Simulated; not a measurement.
## Electronic structure of CH8AlFN2 in real space

Input file:

```
crystal:
  periodic: [false, false, false]
  atoms:
    - {symbol: C, position_ang: [-0.444050, -0.183955, 1.276958]}
    - {symbol: Al, position_ang: [0.620596, -1.829343, 1.199923]}
    - {symbol: F, position_ang: [1.803353, -2.072847, 2.395300]}
    - {symbol: "N", position_ang: [1.020896, -2.566161, -0.401823]}
    - {symbol: "N", position_ang: [-0.622903, -3.276278, 1.973265]}
    - {symbol: H, position_ang: [-1.304343, -0.197602, 0.584924]}
    - {symbol: H, position_ang: [-0.841400, 0.007613, 2.288886]}
    - {symbol: H, position_ang: [0.160821, 0.698396, 1.007717]}
    - {symbol: H, position_ang: [1.868301, -3.110381, -0.532340]}
    - {symbol: H, position_ang: [0.819005, -2.087235, -1.273464]}
    - {symbol: H, position_ang: [-1.569221, -2.977878, 2.206564]}
    - {symbol: H, position_ang: [-0.676633, -4.009413, 1.264601]}
    - {symbol: H, position_ang: [-0.187534, -3.663210, 2.811454]}
basis:
  gaussian:
    orbitals: def2-SVPD
hamiltonian:
  xc: pbe0
output: {forces: true, orbitals: {seedname: orbitals}}
```

Command:

```sh
dft run input.yaml --threads 2 --pin off --max-ram 4350MiB --events-out events.jsonl --progress --plain --runs-dir runs
```

Geometry: PBE0-D3(BJ)/def2-SVP.

Theory: isolated molecule in a Gaussian basis; Kohn-Sham density functional theory, functional PBE0.

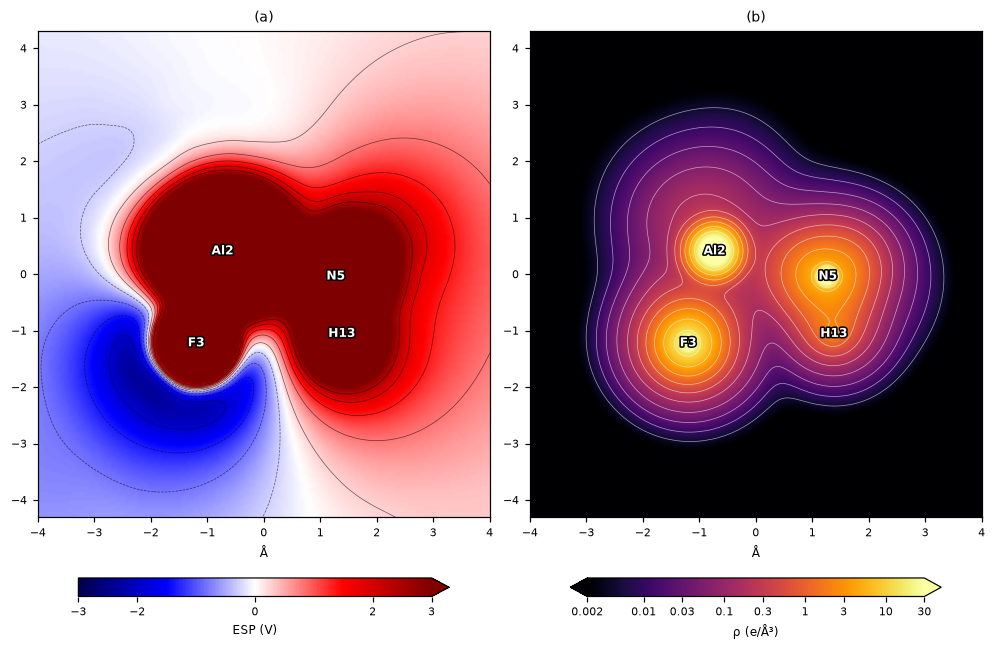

Figure 1. (a) electrostatic potential; (b) electron density on the plane of atoms Al2, N5 and H13.

### Read the bonding off the picture.

Atoms in the plane: Al, F, N and H. Al–F (1.70 Å): ρ at the midpoint is about 0.73 e/Å³. N–H (1.02 Å): ρ at the midpoint is about 2.8 e/Å³. Al–N (2.06 Å): ρ is about 0.48 e/Å³ halfway. In this plane, outside the dense part of the molecule, the potential is most negative (−2.3 V) near F3.

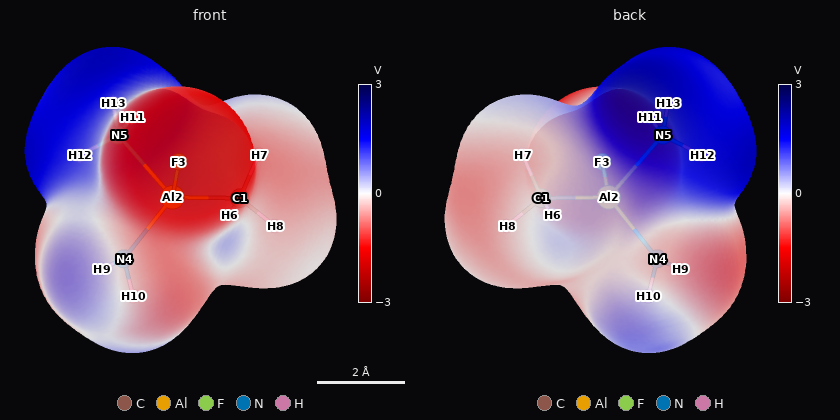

Figure 2. The molecular electrostatic potential painted on the density surface at 0.001 e/bohr³, seen from the front and from behind; red is negative and blue positive.

### Which sites attract a positive test charge, and which a negative one?

A positive charge is drawn to the negative regions and a negative charge to the positive ones. The most negative region (about −1.8 V) lies over F3, the most positive (about +2.2 V) over H11.

### How polar is the molecule by this calculation?

Its dipole moment is 4.58 D.

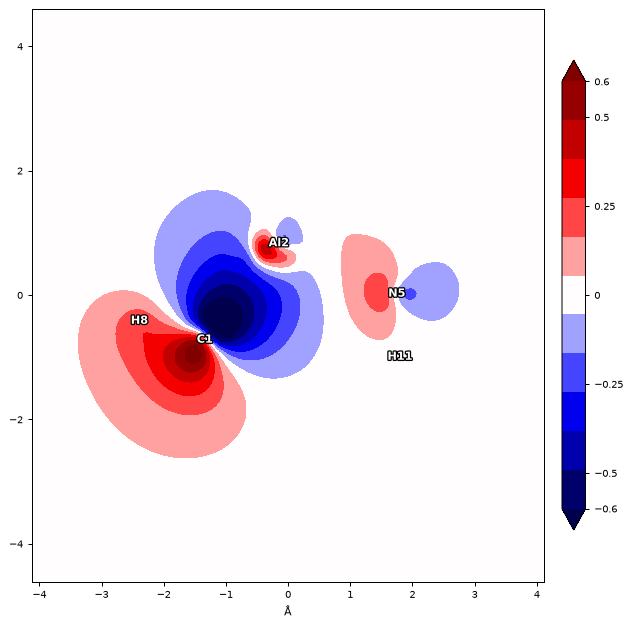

Figure 3. The HOMO−1 on the plane of atoms C1, Al2 and N5 (values in Å⁻³ᐟ²; the overall sign is arbitrary).

### Describe this orbital and give its energy.

It lies mainly on C1 (about 50 %), Al2 (about 20 %) and N4 (about 10 %). Its energy is −7.77 eV.

Time and hardware: the run behind this (13 atoms in its input) took 6.3 s (wall time) on 2 threads of Arm Neoverse V1. The host was shared, and the program was a development build.
